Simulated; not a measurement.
# CH₆GeO···H₂S: what the fields show

```xyz
12

Ge   -1.1832    0.8922    0.5155
O    -0.1733    0.0336   -0.7098
C    -0.3260   -1.3562   -0.9006
H    -2.6603    0.5387    0.2242
H    -0.8884    2.3789    0.2963
H    -0.7907    0.4047    1.9267
H     1.6954    0.7433   -0.2636
S     2.6736    1.3263    0.4815
H    -1.3617   -1.6273   -1.1846
H     0.3424   -1.6697   -1.7190
H    -0.0564   -1.9403    0.0018
H     2.7284    0.2760    1.3315
```

Theory: RKS B3LYP-D4/def2-SVP.

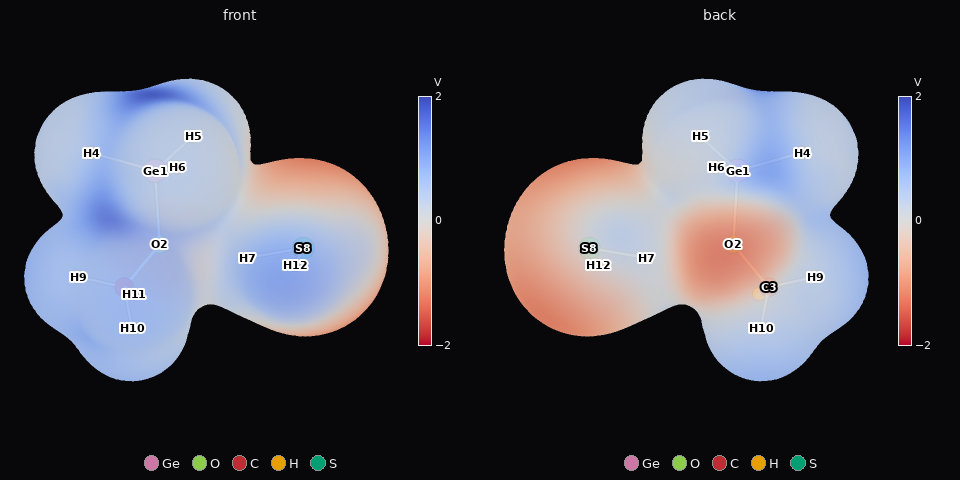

Figure 1. The molecular electrostatic potential painted on the density surface at 0.002 e/bohr³, seen from the front and from behind; the colour scale runs from red (negative) to blue (positive).

Question: Where is the surface potential most negative and most positive?

Answer: The most negative region (about −1.2 V) lies over O2 and S8, the most positive (about +1.7 V) over Ge1.

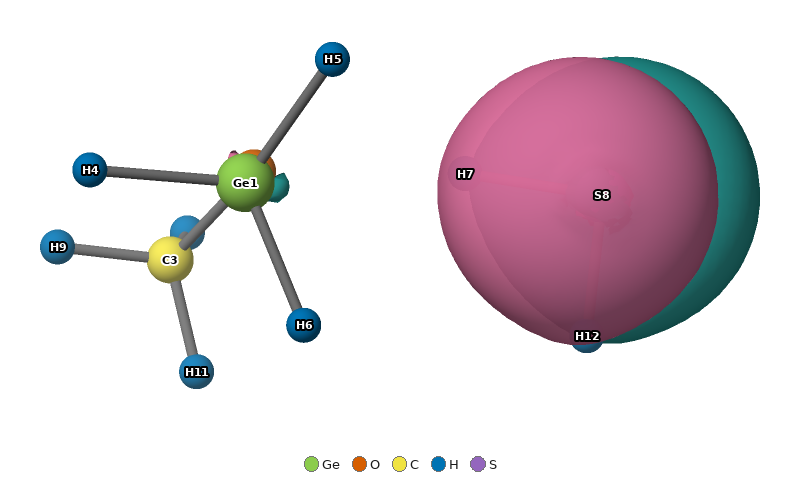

Figure 2. The HOMO at ±0.1 Å⁻³ᐟ² (teal and pink are the two phases), seen from one side.

Question: Describe this orbital and give its energy.

Answer: It lies mainly on S8 (about 90 %); largely a lone pair of S8. Its energy is −6.54 eV.

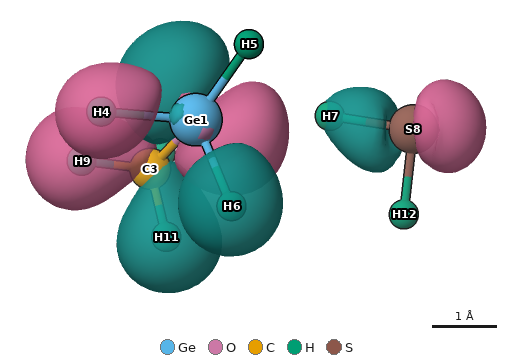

Figure 3. The HOMO−1 at ±0.08 Å⁻³ᐟ² (teal and pink are the two phases), seen from one side.

Question: What is the character of this orbital?

Answer: It lies mainly on O2 (about 55 %), C3 (about 10 %) and Ge1 (about 5 %). Its energy is −7.63 eV.

Cost: the B3LYP-D4/def2-SVP relaxation behind this (12 atoms in its input) took 29 s of wall time on 2 threads of Arm Neoverse V1, with a peak memory of 0.29 GiB. Launch command: `dft run input.yaml --threads 2 --pin off --max-ram 3072MiB --backend cpu --events-out ev --progress --plain --runs-dir out`. The host was shared with other jobs. The program was a development build.
